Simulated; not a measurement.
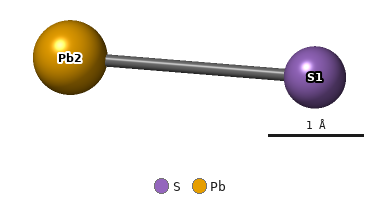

Figure 1. The structure (ball-and-stick view, seen at a tilt; atoms are numbered from 1 in the order of the input). Sticks mark near contacts.

**Single-point calculation, with input and output: PbS**

PbS, computed with HSE06/def2-TZVPP, RKS, core potentials def2-TZVPP.

A bond length was changed on purpose from its optimised value.

Input file:
```yaml
crystal:
  periodic: [false, false, false]
  atoms:
    - {symbol: S, position_ang: [0.000000, 0.000000, -0.343037]}
    - {symbol: Pb, position_ang: [0.000000, 0.000000, 2.286863]}
basis:
  gaussian:
    orbitals: def2-TZVPP
total_charge: 0
hamiltonian:
  xc: hse06
accuracy: high
output:
  orbitals: {seedname: orbitals}
```

Machine: 1 thread of Arm Neoverse V2, 24 GiB of memory available, shared host.

Launched with:
```bash
dft run input.yaml --threads 1 --pin off --max-ram 3480MiB --events-out events.jsonl --progress --plain --runs-dir runs
```

What the program printed:
```
Functional definition: HSE06
  name "HSE06"
  parameter a = 0.25
  parameter omega = 0.11/bohr
  exchange = pbe_x - a*pbe_x_sr(omega) + a*exact_x_sr(omega)
  correlation = pbe_c
1392 factors; integrals over basis functions are off by at most 3.8e-9 eV
96 factors; integrals over basis functions are off by at most 1.0e-9 eV
mean field evaluation 1: about -16073.8448 eV, gradient 3.8e1 eV
mean field evaluation 2: about -15976.0404 eV, gradient 1.3e2 eV
mean field evaluation 4: about -16080.2908 eV, gradient 5.5e0 eV
mean field evaluation 8: about -16080.3451 eV, gradient 6.8e-1 eV
mean field evaluation 16: about -16080.3736 eV, gradient 3.4e-4 eV
mean field -16080.37362528 eV, -590.9428310603 hartree, gradient 4.7e-8 eV, S^2 0.000000; 0 other end points of the search recorded, 0 dependent functions left out
reference -16080.37362781 eV, -590.9428311533 hartree; 19, 19 occupied and 73, 73 virtual orbitals, 1392 factors
Total energy: -16080.37362781 eV, -590.9428311533 hartree
```

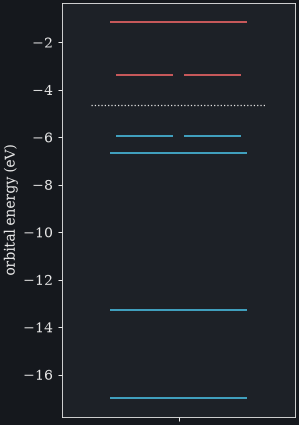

Figure 2. Orbital energies near the frontier; the dotted line parts filled from empty levels, and levels within 0.02 eV of each other stand side by side. Highest filled −5.94 eV, lowest empty −3.37 eV, 2.57 eV apart.

Summary:

- outcome: converged
- total energy: −590.942831 hartree
- basis functions: 92
- SCF solution under orbital rotations: stable
- HOMO: −5.94 eV
- LUMO: −3.37 eV
- wall time: 5.7 s
- peak memory: 0.23 GiB
